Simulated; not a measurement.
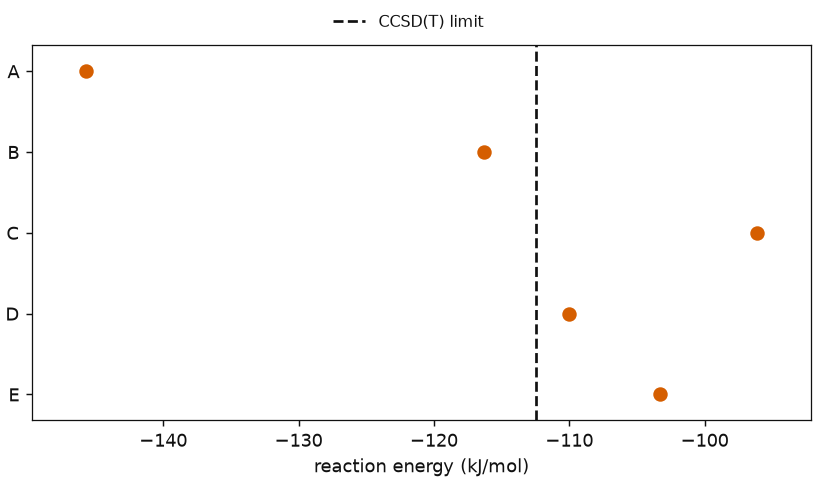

Electronic reaction energy of C₂H₁₀BNSi (CNB(C)[SiH3]) + C₂H₆OSi (CC[Si]O) [singlet] → C₂H₈OSi₂ (CC[Si]O[SiH3]) [singlet] + C₂H₈BN (CBNC) (SMILES in brackets) at several levels (functionals in def2-TZVPP unless a basis is named), isolated molecules at PBE0-D4 triple-zeta geometries, minima by their frequencies, no zero-point or thermal terms. The line is frozen-core CCSD(T) at the basis limit (MP2 extrapolated from triple and quadruple zeta, plus CCSD(T) less MP2 in a smaller set). The distance of CCSD/def2-TZVPP to the limit includes basis error.

### The letters stand for CCSD/def2-TZVPP, HF/def2-TZVPP, LC-wPBE, PBE0 and r2SCAN0. Which is which?

A: HF/def2-TZVPP (−145.7 kJ/mol); B: CCSD/def2-TZVPP (−116.3 kJ/mol); C: PBE0 (−96.1 kJ/mol); D: r2SCAN0 (−110.0 kJ/mol); E: LC-wPBE (−103.3 kJ/mol).

Known limits of this run: one conformer of each flexible molecule.
